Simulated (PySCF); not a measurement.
**C$_{3}$H$_{5}$F$_{3}$O: spin–spin coupling calculation**

- system: C$_{3}$H$_{5}$F$_{3}$O, SMILES OCCC(F)(F)F
- method: B3LYP/pcSseg-1 H:pcJ-1 F:pcJ-1 indirect spin-spin coupling, non-relativistic, gas phase (PySCF 2.14.0)

The geometry comes from this level: PBE0-D3(BJ)/def2-SVP.

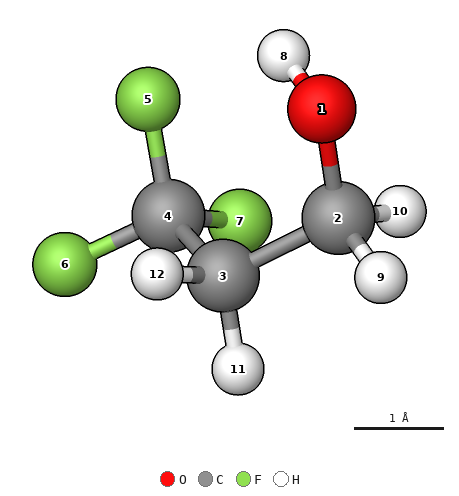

Fig. 1: The structure as given in the input (ball-and-stick view, seen at a tilt; atoms are numbered from 1 in the order of the input). Bond lengths as drawn: C–C 1.50 to 1.52 Å, C–F 1.33 to 1.35 Å, C–H 1.10 to 1.11 Å, C–O 1.40 Å and H–O 0.96 Å.

Input file
```
{"job": {"xc": "B3LYP", "basis": {"default": "pcSseg-1", "H": "pcJ-1", "F": "pcJ-1"}, "nuclei": ["H", "F", "P", "Si", "B"], "kind": "j"}, "charge": 0, "multiplicity": 1}
O      1.879106     0.218989     0.559128
C      1.090015    -0.414851    -0.402215
C     -0.340785    -0.671835     0.057863
C     -1.185207     0.571762     0.115630
F     -0.634701     1.507056     0.917975
F     -2.407751     0.323930     0.583590
F     -1.319636     1.135080    -1.089971
H      1.474848     1.067532     0.770159
H      1.563959    -1.385682    -0.611456
H      1.065741     0.139331    -1.362241
H     -0.849322    -1.368521    -0.625760
H     -0.335070    -1.123475     1.061271
```

The first line tells a small driver script what to run in PySCF; the rest is the geometry in Å.

Hardware: 1 CPU thread, shared host.

Command:
```bash
OMP_NUM_THREADS=1 python <driver script> task.json out
```

Log
```
coarse grid: 10704 points
cycle   1  E = -491.8161809093  dE =  1.014e+00  |g| = 1.092e+00  |ddm| = 2.655e+00
cycle   2  E = -491.5631598128  dE =  2.530e-01  |g| = 1.697e+00  |ddm| = 1.659e+00
cycle   3  E = -492.0103608830  dE = -4.472e-01  |g| = 8.845e-02  |ddm| = 1.105e+00
cycle   4  E = -492.0115135058  dE = -1.153e-03  |g| = 5.140e-02  |ddm| = 9.324e-02
cycle   5  E = -492.0121018524  dE = -5.883e-04  |g| = 7.041e-03  |ddm| = 3.857e-02
cycle   6  E = -492.0121088485  dE = -6.996e-06  |g| = 3.313e-03  |ddm| = 5.345e-03
cycle   7  E = -492.0121106016  dE = -1.753e-06  |g| = 3.451e-04  |ddm| = 2.014e-03
final grid: 106504 points
cycle   8  E = -492.0824324388  dE = -1.349e-04  |g| = 6.919e-03  |ddm| = 1.786e-02
cycle   9  E = -492.0824242089  dE =  8.230e-06  |g| = 9.920e-03  |ddm| = 9.203e-03
cycle  10  E = -492.0824403381  dE = -1.613e-05  |g| = 5.358e-04  |ddm| = 5.436e-03
cycle  11  E = -492.0824403626  dE = -2.453e-08  |g| = 3.713e-04  |ddm| = 6.125e-04
cycle  12  E = -492.0824403902  dE = -2.758e-08  |g| = 3.826e-05  |ddm| = 2.729e-04
cycle  13  E = -492.0824403904  dE = -1.697e-10  |g| = 1.806e-05  |ddm| = 2.897e-05
```

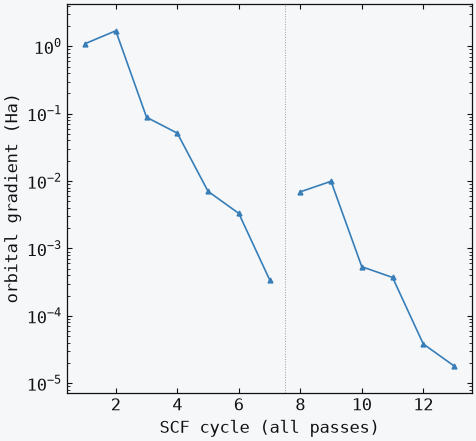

Fig. 2: Convergence of the self-consistent field: orbital gradient against the SCF cycle. The dotted line marks the change from a coarse to the final integration grid. The first 7 cycles use a coarse grid, the final grid takes over at cycle 8, and the field converges after 13 cycles in all.

```
converged SCF energy = -492.0824403904

Indirect spin-spin couplings (Hz)
  i      j    bonds     total        FC       PSO       DSO        SD
  4 F    5 F    2     77.117    45.319   -18.368    -0.300    50.466
  4 F    6 F    2     60.839    42.181   -30.771    -0.221    49.650
  4 F    7 H    5    -10.233   -10.124    -4.379     3.569     0.701
  4 F    8 H    4      0.266     0.574     1.280    -1.441    -0.147
  4 F   10 H    3     30.709    31.805     0.959    -2.067     0.013
  4 F   11 H    3      0.421     0.174     0.461     0.117    -0.330
  5 F    6 F    2     58.711    39.603   -28.739    -0.405    48.253
  5 F    7 H    5     -0.338    -0.092     0.738    -0.888    -0.096
  5 F    8 H    4      5.006     4.673     1.460    -1.324     0.197
  5 F    9 H    4     -1.824    -1.123     0.696    -1.346    -0.050
  5 F   10 H    3      1.230     1.433     0.117     0.127    -0.447
  5 F   11 H    3      2.432     2.828    -0.171     0.275    -0.499
  6 F    7 H    5      0.526     0.032     0.434     0.253    -0.193
  6 F    8 H    4     -0.353    -0.005     0.824    -1.032    -0.140
  6 F    9 H    4      1.076     1.217    -1.400     1.495    -0.236
  6 F   10 H    3      3.263     2.986     0.496     0.199    -0.418
  6 F   11 H    3     27.797    28.902     0.991    -2.076    -0.020
  7 H    8 H    3     17.333    17.868     3.827    -4.361         -
  7 H    9 H    3      1.438     1.625     0.428    -0.615         -
  7 H   10 H    4     -0.991    -0.626     1.571    -1.936         -
  7 H   11 H    4     -0.459    -0.299    -0.003    -0.156         -
  8 H    9 H    2    -14.724   -14.640     1.604    -1.688         -
  8 H   10 H    3      4.762     4.732    -0.249     0.279         -
  8 H   11 H    3      3.369     3.438     0.262    -0.331         -
  9 H   10 H    3      0.788     0.815     0.125    -0.152         -
  9 H   11 H    3     12.726    13.110     2.151    -2.535         -
 10 H   11 H    2    -16.391   -16.444     1.596    -1.543         -
```

Key numbers

| quantity | value |
| --- | --- |
| outcome | converged |
| total energy | −492.082440 hartree |
| HOMO | −7.93 eV |
| LUMO | 1.00 eV |
| dipole moment | 1.38 D |
| wall time | 28 s |
| peak memory | 0.82 GiB |

Hardware used: one thread of Arm Neoverse V1. The machine was shared with other jobs.
